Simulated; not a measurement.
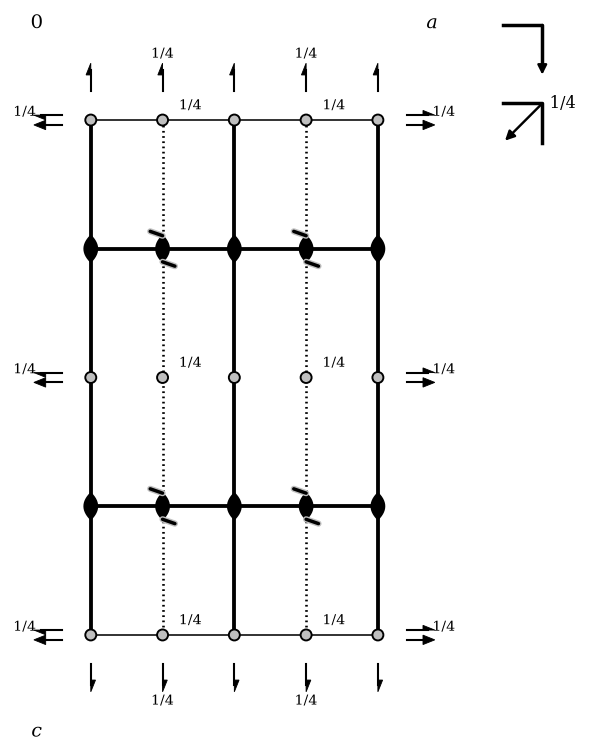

Symmetry elements of a space group, projected down b, computed from the operations of a computed or model structure of composition PaSb, which need not be its known form.

Symbols follow the International Tables: origin at the upper left, the third axis towards the viewer; heavy, dashed, dotted, dash-dotted and dash-dot-dot lines are mirror, in-plane glide, out-of-plane glide, diagonal (n; with arrows d) and double (e) glide planes seen edge on; arrows at the rim are 2 (full head) and 2₁ (half head) axes in the plane; the corner sign is a plane parallel to the page; fractions are heights. Handed screw axes carry their printed symbol instead of tails.

Give the Hermann–Mauguin symbol and number.

Cmcm (No. 63); C-centred orthorhombic, point group mmm, 16 general positions a cell.

List the elements shown.

2₁ axes along b at (1/4, 1/4), (1/4, 3/4), (3/4, 1/4), (3/4, 3/4); 2 axes along b at (1/4, 0), (1/4, 1/2), (3/4, 0), (3/4, 1/2); inversion centres at (0, 0), (0, 1/4; b height 1/4), (0, 1/2), (0, 3/4; b height 1/4), (1/2, 0), (1/2, 1/4; b height 1/4), (1/2, 1/2), (1/2, 3/4; b height 1/4); mirror planes normal to c, at z = 1/4, 3/4; mirror planes normal to a, at x = 0, 1/2; b glide planes normal to a, at x = 1/4, 3/4; a c glide plane normal to b at height 0; an n glide plane normal to b at height 1/4; 2 axes along a at height 0; 2₁ axes along a at height 1/4; 2₁ axes along c at heights 0, 1/4. Heights repeat every half period; positions are (c, a) fractions, modulo 1.

Write the general positions (in any order).

For each centring vector (0, 0, 0), (1/2, 1/2, 0):
x, y, z
−x, −y, −z
−x, −y, z+1/2
x, y, −z+1/2
x, −y, −z
−x, y, z
−x, y, −z+1/2
x, −y, z+1/2

Run time: the run behind this (4 atoms in its input, 3 SCF iterations) was stopped at its time limit after 2.8 min of wall time on 2 threads of Intel Xeon Platinum 8488C (Sapphire Rapids). The command was `dft run input.yaml --threads 2 --pin off --max-ram 3072MiB --backend cpu --events-out ev --progress --plain --runs-dir out`. The host was shared, so the time is rough. The program was a development build.
